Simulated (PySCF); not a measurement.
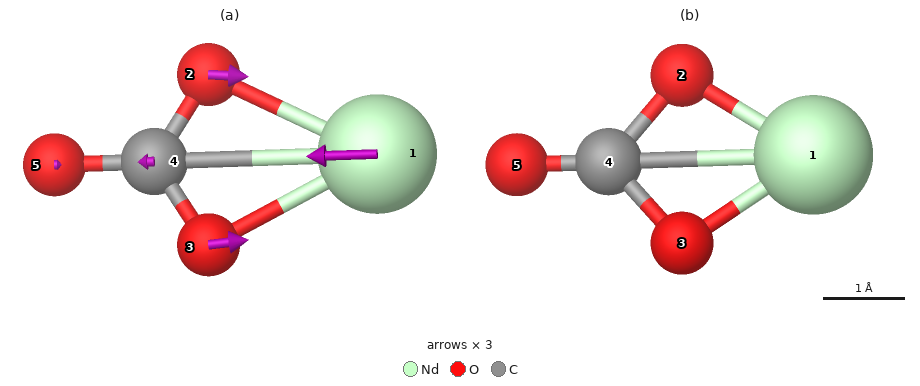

The structure of NdCO3 (charge +2) before (left) and after (right) a relaxation, at one scale. The purple arrows give the displacements, 3 times their true length.

A ball-and-stick model, seen at a tilt.

All numbers below come from RKS PBE0, Nd lcecp-2-SVP with ECP48, O def2-SVP, C def2-SVP; non-relativistic Hamiltonian with scalar-relativistic core potentials; density fitting (PySCF 2.14.0).

Input
```
mol = gto.M(atom='''
Nd     0.00000     0.00000    -0.82124
O      1.10000    -0.00000     1.29216
O     -1.10000     0.00000     1.29216
C      0.00000     0.00000     1.97216
O      0.00000     0.00000     3.22216''',
    basis={'Nd': 'lcecp-2-SVP', 'O': 'def2-SVP', 'C': 'def2-SVP'},
    ecp={'Nd': 'lcecp-2-SVP'},
    charge=2, spin=0)
mf = dft.RKS(mol, xc='PBE0')
mf.grids.atom_grid = (50, 194)  # f atoms: at least (60, 302), unpruned
mf = mf.density_fit()  # Nd AutoAux, O def2-universal-JKFIT, C def2-universal-JKFIT
mf.conv_tol = 1e-08; mf.max_cycle = 55
mf.kernel(dm0)
# quasi-Newton relaxation in Cartesian coordinates to a largest gradient under 0.00045 Eh/bohr, steps kept in the point group
```

Run as
```bash
OMP_NUM_THREADS=2 python run.py
```

Describe what moved and what it gained.

Nd1 moves most after the best rigid fit: 0.30 Å. By element the largest moves are Nd 0.30 Å, O 0.17 Å, C 0.07 Å. Near-neighbour distances that change, for instance: Nd1–O2 2.383 → 1.971 Å, Nd1–C4 2.793 → 2.565 Å, O2–C4 1.293 → 1.422 Å, C4–O5 1.250 → 1.149 Å. Among the angles between lasting bonds that change: O2–C4–O3 116.6° → 99.4°, O2–Nd1–O3 55.0° → 66.8°, O2–C4–O5 121.7° → 130.3°. After 8 geometry steps the energy has fallen by 65.2 kcal/mol. The largest force component goes from 6.8 to 0.0011 eV/Å. The run took 48 s on 2 threads of Arm Neoverse V1, with other jobs on the host, peak memory 0.69 GiB.
